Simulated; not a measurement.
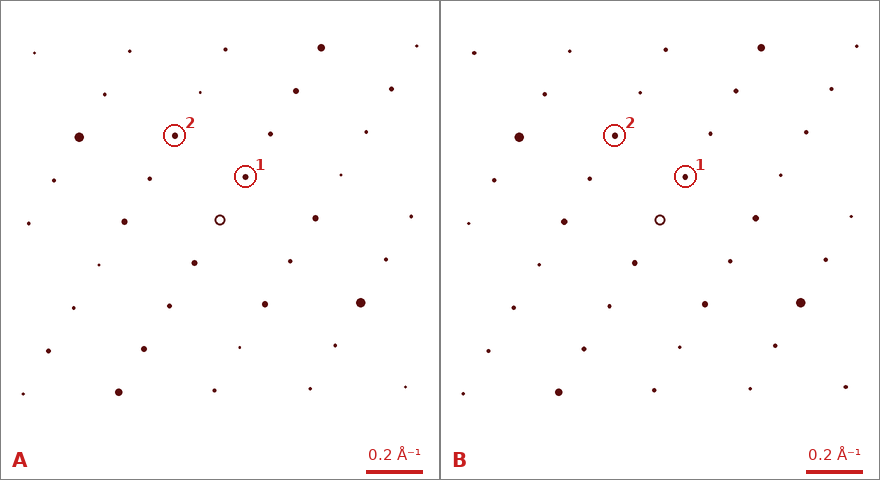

Kinematic electron diffraction patterns (300 kV, B = 0.5 Å², same scale) along [101] of the run's own cell, for the start and the end of one relaxation of GaPd4S8 with the program, DFT, PAW plane waves, pbesol. k mesh 6×6×6. The start is a generated model structure, and the relaxation ends in the nearest stationary point of its symmetry, not necessarily the ground state. Spot 1 is 0 -1 0 and spot 2 is 1 -1 -1 in both.

Start structure:

```
Pd Ga S
1.0
     0.00000    4.80040    4.80040
     4.80040    0.00000    4.80040
     4.80040    4.80040    0.00000
Pd Ga S
4 1 8
Direct
  0.60600 0.60600 0.60600
  0.18200 0.60600 0.60600
  0.60600 0.60600 0.18200
  0.60600 0.18200 0.60600
  0.00000 0.00000 0.00000
  0.37070 0.37070 0.37070
  0.88790 0.37070 0.37070
  0.37070 0.37070 0.88790
  0.37070 0.88790 0.37070
  0.86420 0.86420 0.86420
  0.40740 0.86420 0.86420
  0.86420 0.86420 0.40740
  0.86420 0.40740 0.86420
```

Which pattern belongs to the start structure, and which to the relaxed one?

Answer. A is the start: its cell gives d(1) = 5.543 Å, d(2) = 2.895 Å and an angle of 58.5°. The spot positions hardly differ, so the intensities decide: those computed from the start structure match A, and B is the relaxed structure.

Name reflections whose intensity changes strongly on relaxation.

Answer. 0 3 0 goes from 17 to 7 % of the strongest spot.

What did the relaxation do to the structure and the energy?

Answer. The cell was held fixed; with the mean shift removed, the atoms moved by up to 0.22 Å relative to the cell; the space group stayed F-43m (No. 216); the free energy fell by 130 meV an atom.

The run behind this (13 atoms in its input) took 58 s on 2 threads of AMD EPYC 9R45 (Zen 5), with a peak memory of 0.73 GiB. Launch command: `dft run input.yaml --threads 2 --pin off --max-ram 3584MiB --backend cpu --events-out ev --progress --plain --runs-dir out`. The host was shared, and the program was a development build.
